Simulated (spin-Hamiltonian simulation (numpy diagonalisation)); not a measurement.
# EPR of a nitrogen-centred radical as the crystal turns

Each point is a computed resonance of a nitrogen-centred radical at 9.5 GHz for one direction of the field in the zx plane. Spin S = 1/2; g = 2.0077, 2.0041 and 2.0022 along x, y and z; A⊥(¹⁴N) = 22.5 MHz and A∥(¹⁴N) = 114 MHz.

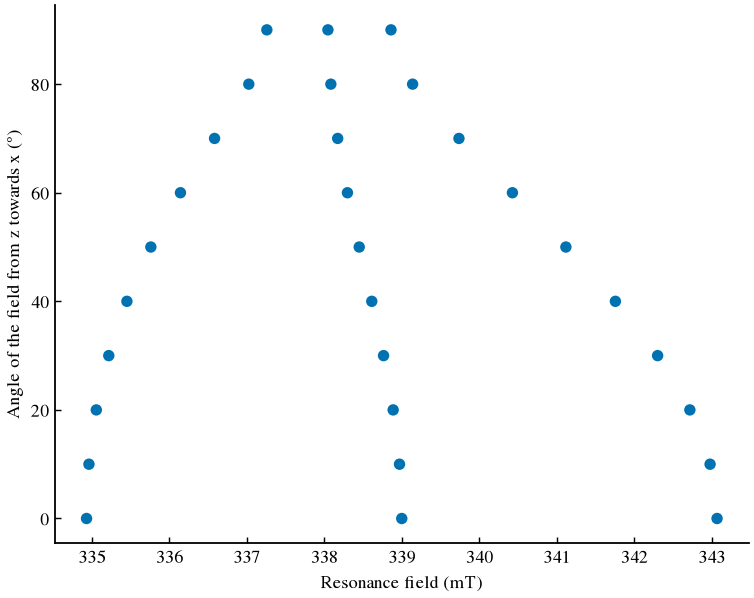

The ¹⁴N nucleus, with spin 1, splits the resonance into three. With the field along z the lines run from 334.9 to 343.1 mT, so |A| = g μ_B ΔB/h = 114 MHz for a mean step of 4.07 mT. With the field along x the lines run from 337.3 to 338.9 mT, so |A| = g μ_B ΔB/h = 22.5 MHz for a mean step of 0.80 mT.
